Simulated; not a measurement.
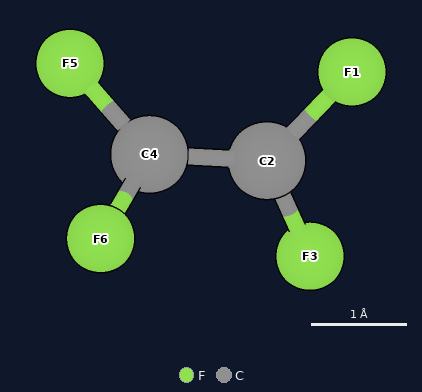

The starting structure (ball-and-stick view, seen at a tilt; atoms are numbered from 1 in the order of the input). Bond lengths as drawn: C–C 1.32 Å and C–F 1.31 Å.

# Geometry relaxation of C$_{2}$F$_{4}$

The run: geometry relaxation of C$_{2}$F$_{4}$, SMILES FC(F)=C(F)F. Method and program: HF/STO-3G, RHF.

Figures and captions count atoms from 1; the log counts them from 0 in places.

The input
```yaml
crystal:
  periodic: [false, false, false]
  atoms:
    - {symbol: F, position_ang: [1.420264, -1.000476, 0.348824]}
    - {symbol: C, position_ang: [0.202500, -0.640200, 0.025700]}
    - {symbol: F, position_ang: [-0.588476, -1.654602, -0.224607]}
    - {symbol: C, position_ang: [-0.188400, 0.618800, -0.041100]}
    - {symbol: F, position_ang: [0.351500, 1.499300, -0.847600]}
    - {symbol: F, position_ang: [-1.155200, 1.113100, 0.692600]}
basis:
  gaussian:
    orbitals: STO-3G
hamiltonian:
  xc: hf
relax: {}
```

Machine: 1 thread of Arm Neoverse V2, 24 GiB of memory available, shared host.

Launch command:
```bash
dft run job.yaml --threads 1 --pin off --max-ram 2610MiB --events-out events.jsonl --progress --plain --runs-dir runs
```

Log
```
The last accepted step is kept in runs//last_step.txt (removed where the run ends without a failure and the disk answers)
Functional definition: HF
  name "HF"
  exchange = exact_x
  correlation = 0
463 factors; integrals over basis functions are off by at most 1.1e-5 eV
mean field evaluation 1: about -12697.8725 eV, gradient 3.7e1 eV
mean field evaluation 2: about -12698.0913 eV, gradient 3.7e1 eV
mean field evaluation 4: about -12702.6454 eV, gradient 2.3e0 eV
mean field evaluation 8: about -12702.6790 eV, gradient 4.4e-5 eV
mean field -12702.67904222 eV, -466.8148446164 hartree, gradient 1.1e-5 eV, S^2 0.000000; 0 other end points of the search recorded, 0 dependent functions left out
the calculation of the forces begins
reference -12702.67904222 eV, -466.8148446164 hartree; 24, 24 occupied and 6, 6 virtual orbitals, 463 factors
relax step   1: F+E_penalty+E_count = -12702.67904222 eV  Δ(F+E_penalty+E_count) = +0.000e0 eV  max|allowed force component| = 3.568e0 eV/Å  Δτ_max = 0.0000 Å  (27 SCF iters, accepted)
these checks for a lower state are left out or cut short: starts, cluster_reference, orbital_swaps, neighbouring_geometries, increment
463 factors; integrals over basis functions are off by at most 1.0e-5 eV
mean field evaluation 16: about -12704.1592 eV, gradient 3.4e-4 eV
mean field -12704.15919790 eV, -466.8692393344 hartree, gradient 6.2e-6 eV, S^2 0.000000; 0 other end points of the search recorded, 0 dependent functions left out
the calculation of the forces begins
reference -12704.15919790 eV, -466.8692393344 hartree; 24, 24 occupied and 6, 6 virtual orbitals, 463 factors
relax step   2: F+E_penalty+E_count = -12704.15919790 eV  Δ(F+E_penalty+E_count) = -1.480e0 eV  max|allowed force component| = 1.251e0 eV/Å  Δτ_max = 0.1960 Å  (29 SCF iters, accepted)
these checks for a lower state are left out or cut short: starts, cluster_reference, orbital_swaps, neighbouring_geometries, increment
463 factors; integrals over basis functions are off by at most 9.4e-6 eV
mean field -12704.86368063 eV, -466.8951285971 hartree, gradient 5.4e-6 eV, S^2 0.000000; 0 other end points of the search recorded, 0 dependent functions left out
the calculation of the forces begins
reference -12704.86368063 eV, -466.8951285971 hartree; 24, 24 occupied and 6, 6 virtual orbitals, 463 factors
relax step   3: F+E_penalty+E_count = -12704.86368063 eV  Δ(F+E_penalty+E_count) = -7.045e-1 eV  max|allowed force component| = 1.045e0 eV/Å  Δτ_max = 0.1950 Å  (29 SCF iters, accepted)
these checks for a lower state are left out or cut short: starts, cluster_reference, orbital_swaps, neighbouring_geometries, increment
463 factors; integrals over basis functions are off by at most 8.7e-6 eV
mean field evaluation 32: about -12705.1394 eV, gradient 2.4e-4 eV
mean field -12705.13940969 eV, -466.9052614533 hartree, gradient 4.4e-6 eV, S^2 0.000000; 0 other end points of the search recorded, 0 dependent functions left out
the calculation of the forces begins
reference -12705.13940969 eV, -466.9052614533 hartree; 24, 24 occupied and 6, 6 virtual orbitals, 463 factors
relax step   4: F+E_penalty+E_count = -12705.13940969 eV  Δ(F+E_penalty+E_count) = -2.757e-1 eV  max|allowed force component| = 6.814e-1 eV/Å  Δτ_max = 0.2000 Å  (29 SCF iters, accepted)
these checks for a lower state are left out or cut short: starts, cluster_reference, orbital_swaps, neighbouring_geometries, increment
463 factors; integrals over basis functions are off by at most 9.0e-6 eV
mean field -12705.17752879 eV, -466.9066623045 hartree, gradient 6.4e-6 eV, S^2 0.000000; 0 other end points of the search recorded, 0 dependent functions left out
the calculation of the forces begins
reference -12705.17752879 eV, -466.9066623045 hartree; 24, 24 occupied and 6, 6 virtual orbitals, 463 factors
relax step   5: F+E_penalty+E_count = -12705.17752879 eV  Δ(F+E_penalty+E_count) = -3.812e-2 eV  max|allowed force component| = 3.039e-1 eV/Å  Δτ_max = 0.0463 Å  (24 SCF iters, accepted)
these checks for a lower state are left out or cut short: starts, cluster_reference, orbital_swaps, neighbouring_geometries, increment
463 factors; integrals over basis functions are off by at most 8.9e-6 eV
mean field -12705.17926872 eV, -466.9067262456 hartree, gradient 4.2e-6 eV, S^2 0.000000; 0 other end points of the search recorded, 0 dependent functions left out
the calculation of the forces begins
reference -12705.17926872 eV, -466.9067262456 hartree; 24, 24 occupied and 6, 6 virtual orbitals, 463 factors
relax step   6: F+E_penalty+E_count = -12705.17926872 eV  Δ(F+E_penalty+E_count) = -1.740e-3 eV  max|allowed force component| = 1.346e-1 eV/Å  Δτ_max = 0.0080 Å  (24 SCF iters, accepted)
these checks for a lower state are left out or cut short: starts, cluster_reference, orbital_swaps, neighbouring_geometries, increment
463 factors; integrals over basis functions are off by at most 8.9e-6 eV
mean field -12705.17937658 eV, -466.9067302094 hartree, gradient 4.3e-6 eV, S^2 0.000000; 0 other end points of the search recorded, 0 dependent functions left out
the calculation of the forces begins
reference -12705.17937658 eV, -466.9067302094 hartree; 24, 24 occupied and 6, 6 virtual orbitals, 463 factors
relax step   7: F+E_penalty+E_count = -12705.17937658 eV  Δ(F+E_penalty+E_count) = -1.079e-4 eV  max|allowed force component| = 1.093e-2 eV/Å  Δτ_max = 0.0009 Å  (24 SCF iters, accepted)
these checks for a lower state are left out or cut short: starts, cluster_reference, orbital_swaps, neighbouring_geometries, increment
463 factors; integrals over basis functions are off by at most 8.9e-6 eV
mean field -12705.17937740 eV, -466.9067302395 hartree, gradient 4.3e-6 eV, S^2 0.000000; 0 other end points of the search recorded, 0 dependent functions left out
the calculation of the forces begins
reference -12705.17937740 eV, -466.9067302395 hartree; 24, 24 occupied and 6, 6 virtual orbitals, 463 factors
relax step   8: F+E_penalty+E_count = -12705.17937740 eV  Δ(F+E_penalty+E_count) = -8.216e-7 eV  max|allowed force component| = 1.618e-4 eV/Å  Δτ_max = 0.0001 Å  (25 SCF iters, accepted)
463 factors; integrals over basis functions are off by at most 8.9e-6 eV
mean field evaluation 64: about -12704.9256 eV, gradient 4.2e-1 eV
```

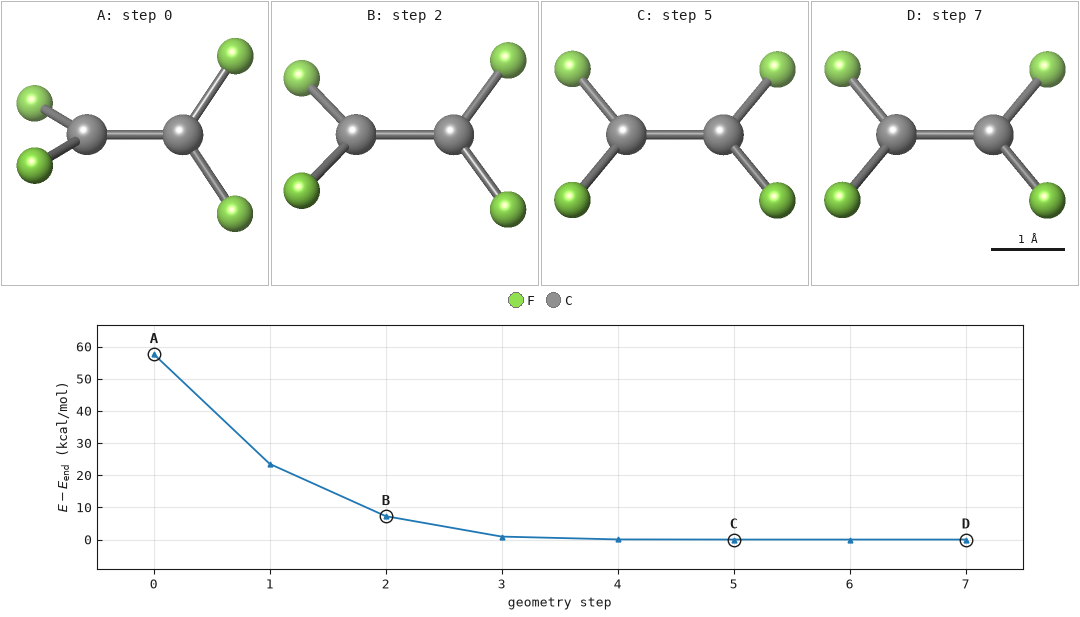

Frames of the relaxation (ball-and-stick view, seen at a tilt) above the curves, on which the letters mark them (the first geometry is step 0 here and step 1 in the log).

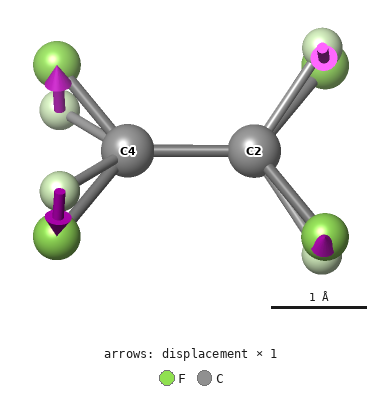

Start (faint) and end (solid) with the displacements as pink arrows, at true length (ball-and-stick view, seen at a tilt). The two geometries are laid on each other by the best rigid fit. The largest moves after the best rigid fit, 0.58 Å, are those of F1, F3, F5 and F6. Largest moves by element: F 0.58 Å, C 0.01 Å. Among the contacts that change: C2–F3 1.310 → 1.353 Å, C2–C4 1.320 → 1.332 Å. The energy falls by 57.7 kcal/mol in 7 geometry steps. The largest force component goes from 3.6 to 0.00016 eV/Å. (Atoms are counted from 1 in the order of the input.)

```
mean field -12705.17937740 eV, -466.9067302395 hartree, gradient 4.3e-6 eV, S^2 0.000000; 1 other end points of the search recorded, 0 dependent functions left out
the calculation of the forces begins
reference -12705.17937740 eV, -466.9067302395 hartree; 24, 24 occupied and 6, 6 virtual orbitals, 463 factors
Total energy: -12705.17937740 eV, -466.9067302395 hartree
Atom 0 at     1.472117    -1.047418    -0.224229 Å, force     0.000028    -0.000018    -0.000096 eV/Å
Atom 1 at     0.204283    -0.645980     0.025967 Å, force     0.000062     0.000075     0.000162 eV/Å
Atom 2 at    -0.621848    -1.667063     0.351621 Å, force    -0.000081    -0.000047    -0.000059 eV/Å
Atom 3 at    -0.190230     0.624616    -0.041390 Å, force     0.000034    -0.000028     0.000142 eV/Å
Atom 4 at     0.635917     1.645699    -0.367004 Å, force     0.000032     0.000033    -0.000088 eV/Å
Atom 5 at    -1.458051     1.026068     0.208852 Å, force    -0.000075    -0.000016    -0.000061 eV/Å
Dipole moment:    -0.000004    -0.000002    -0.000009 e Å
```

Trajectory as extended XYZ (Å, eV, eV/Å), 8 frames, from step=1 to step=8
```
6
Properties=species:S:1:pos:R:3:forces:R:3 step=1 energy=-12702.67904
F     1.4203   -1.0005    0.3488    3.3816  -1.0497  -1.0978
C     0.2025   -0.6402    0.0257   -0.0882   0.2756  -0.0155
F    -0.5885   -1.6546   -0.2246   -2.2262  -2.6615   1.2954
C    -0.1884    0.6188   -0.0411    0.0827  -0.2745   0.0165
F     0.3515    1.4993   -0.8476    2.4176   2.7640  -0.4963
F    -1.1552    1.1131    0.6926   -3.5677   0.9461   0.2978
6
Properties=species:S:1:pos:R:3:forces:R:3 step=2 energy=-12704.15920
F     1.5049   -1.0264    0.1739   -0.1470  -0.0931  -1.2514
C     0.2075   -0.6562    0.0265   -0.1875   0.6018  -0.0322
F    -0.6489   -1.7067   -0.0456    0.1370   0.1284   1.2497
C    -0.1934    0.6348   -0.0419    0.1855  -0.6012   0.0326
F     0.4819    1.5888   -0.7318    0.4389   0.1788   1.1712
F    -1.3099    1.1016    0.5727   -0.4269  -0.2146  -1.1699
6
Properties=species:S:1:pos:R:3:forces:R:3 step=3 energy=-12704.86368
F     1.5215   -1.0319   -0.0203   -1.0452   0.1327  -0.5977
C     0.2061   -0.6518    0.0263    0.0375  -0.1212   0.0063
F    -0.6652   -1.7019    0.1487    0.7692   0.7570   0.5506
C    -0.1920    0.6305   -0.0417   -0.0380   0.1213  -0.0062
F     0.5829    1.6291   -0.5699   -0.4016  -0.5610   0.9956
F    -1.4110    1.0619    0.4107    0.6781  -0.3288  -0.9486
6
Properties=species:S:1:pos:R:3:forces:R:3 step=4 energy=-12705.13941
F     1.4730   -1.0083   -0.2129    0.4773  -0.4998  -0.0988
C     0.2029   -0.6414    0.0257   -0.0413   0.1315  -0.0066
F    -0.6443   -1.6366    0.3366   -0.1139  -0.6693   0.1606
C    -0.1888    0.6201   -0.0411    0.0408  -0.1320   0.0068
F     0.6511    1.6113   -0.3828    0.1357   0.6814  -0.0698
F    -1.4516    0.9908    0.2283   -0.4986   0.4882   0.0078
6
Properties=species:S:1:pos:R:3:forces:R:3 step=5 energy=-12705.17753
F     1.4700   -1.0538   -0.2204    0.0379   0.0782  -0.0270
C     0.2038   -0.6445    0.0259    0.0945  -0.3036   0.0158
F    -0.6164   -1.6715    0.3483   -0.0763   0.0454   0.0205
C    -0.1898    0.6232   -0.0413   -0.0945   0.3039  -0.0159
F     0.6293    1.6495   -0.3685    0.0799  -0.0436  -0.0054
F    -1.4548    1.0331    0.2098   -0.0415  -0.0803   0.0119
6
Properties=species:S:1:pos:R:3:forces:R:3 step=6 energy=-12705.17927
F     1.4722   -1.0474   -0.2245    0.0109  -0.0086  -0.0007
C     0.2045   -0.6467    0.0260   -0.0419   0.1345  -0.0070
F    -0.6220   -1.6671    0.3519   -0.0042  -0.0133   0.0019
C    -0.1905    0.6254   -0.0414    0.0420  -0.1346   0.0069
F     0.6361    1.6458   -0.3668    0.0038   0.0132  -0.0033
F    -1.4583    1.0260    0.2087   -0.0107   0.0089   0.0023
6
Properties=species:S:1:pos:R:3:forces:R:3 step=7 energy=-12705.17938
F     1.4721   -1.0474   -0.2243   -0.0005   0.0001   0.0004
C     0.2043   -0.6459    0.0260    0.0034  -0.0109   0.0004
F    -0.6219   -1.6670    0.3517    0.0004   0.0004  -0.0003
C    -0.1902    0.6246   -0.0414   -0.0034   0.0109  -0.0006
F     0.6360    1.6457   -0.3669   -0.0005  -0.0004   0.0000
F    -1.4581    1.0260    0.2088    0.0006   0.0000   0.0001
6
Properties=species:S:1:pos:R:3:forces:R:3 step=8 energy=-12705.17938
F     1.4721   -1.0474   -0.2242    0.0000   0.0000  -0.0001
C     0.2043   -0.6460    0.0260    0.0001   0.0001   0.0002
F    -0.6218   -1.6671    0.3516   -0.0001   0.0000  -0.0001
C    -0.1902    0.6246   -0.0414    0.0000   0.0000   0.0001
F     0.6359    1.6457   -0.3670    0.0000   0.0000  -0.0001
F    -1.4581    1.0261    0.2089   -0.0001   0.0000  -0.0001
```

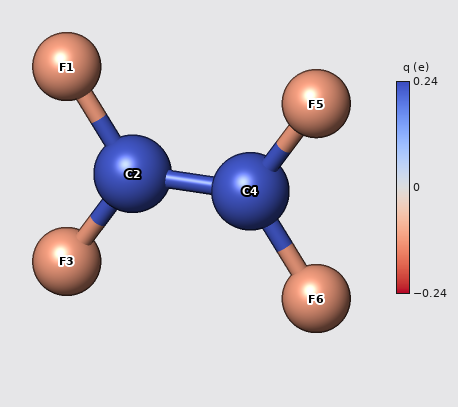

Mulliken charges, as the colour of each atom (ball-and-stick view, seen at a tilt; atoms are numbered from 1 in the order of the input). By element: F −0.11 and C +0.23 e.

Summary

| quantity | value |
| --- | --- |
| outcome | converged |
| total energy | −466.906730 hartree |
| basis functions | 30 |
| largest force | 0.000 eV/Å |
| SCF solution under orbital rotations | stable |
| dipole moment | 0.00 D |
| wall time | 3.6 s |
| peak memory | 0.08 GiB |
